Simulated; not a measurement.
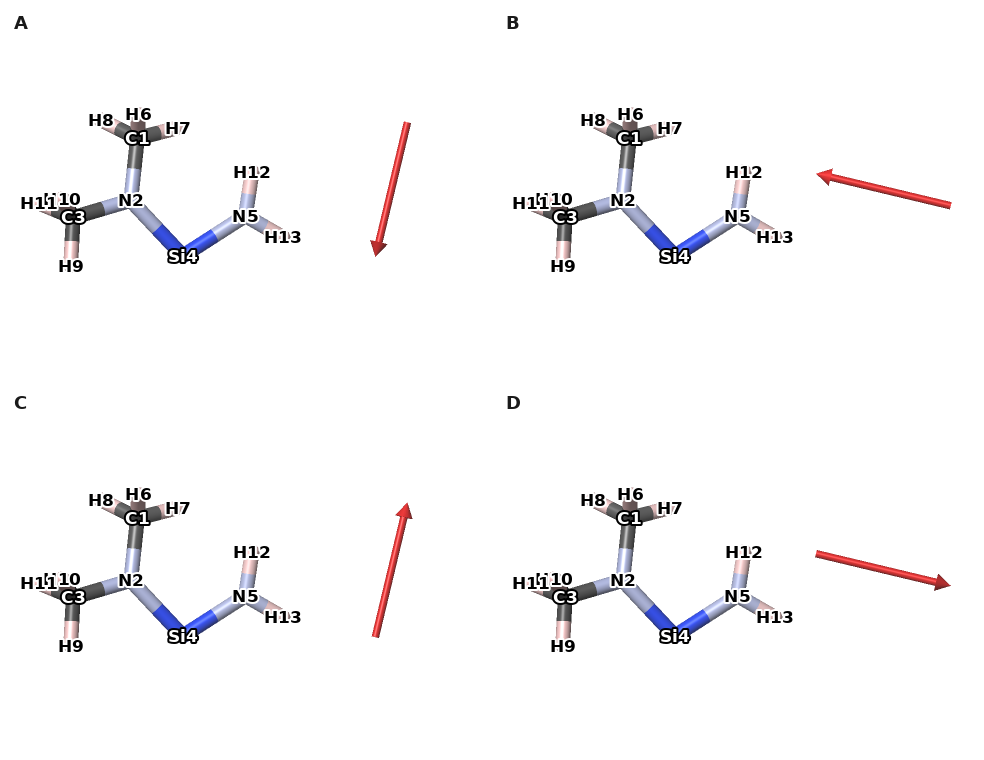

The same molecule four times, each with an arrow. The geometry was computed by an optimisation with PBE-D4/def2-SVP. No frequency run is at hand to confirm it as a minimum. Properties computed with RKS PBE-D4/def2-SVP.

> Which arrow points along the dipole moment, from the negative to the positive end?

C. The dipole moment is 2.20 D; it points from the side of H9 to the side of H6, H7 (the outermost atoms at the two ends).

A run of the calculation behind this (13 atoms in its input) took 27 s of wall time on 4 threads of Arm Neoverse V1. The host was shared with other jobs. The program was a development build.
